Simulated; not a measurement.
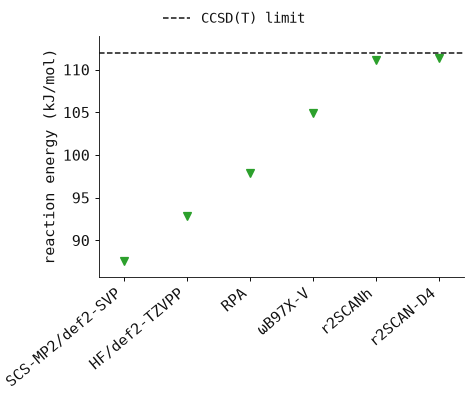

Electronic reaction energy of CH₁₀BNSi₂ (BN([SiH3])[SiH2]C) + CH₅GaO₂ (C[O][GaH][OH]) → C₂H₇GaO₂ (C[O][GaH][O]C) + BSi₂NH₈ (BN([SiH3])[SiH3]) (SMILES in brackets) at several levels (functionals in def2-TZVPP unless a basis is named), isolated molecules at PBE0-D4 triple-zeta geometries, minima by their frequencies, no zero-point or thermal terms. The line is frozen-core CCSD(T) at the basis limit (MP2 extrapolated from triple and quadruple zeta, plus CCSD(T) less MP2 in a smaller set). RPA holds a correlation term that converges slowly with the basis, so part of the distance to the limit is basis error. No dispersion term is added to r2SCANh. The distance of SCS-MP2/def2-SVP to the limit includes basis error. The limit lies 4.3 kJ/mol from CCSD(T)/def2-TZVPP, so the line itself is uncertain by a part of that.

**What range do the values span, the line included?**

From 87.6 kJ/mol (SCS-MP2/def2-SVP) to 112.0 kJ/mol (CCSD(T) limit).

**Give the values.**

```
           level  kJ/mol  less CCSD(T) limit
SCS-MP2/def2-SVP    87.6               −24.4
   HF/def2-TZVPP    92.8               −19.2
             RPA    97.8               −14.1
         ωB97X-V   104.9                −7.1
         r2SCANh   111.2                −0.8
       r2SCAN-D4   111.3                −0.7
   CCSD(T) limit   112.0                 0.0
```

Known limits of this run: no scalar relativity up to krypton; outer-core shells are correlated without core-valence functions, which makes the correlated values less sure; one conformer of each flexible molecule.
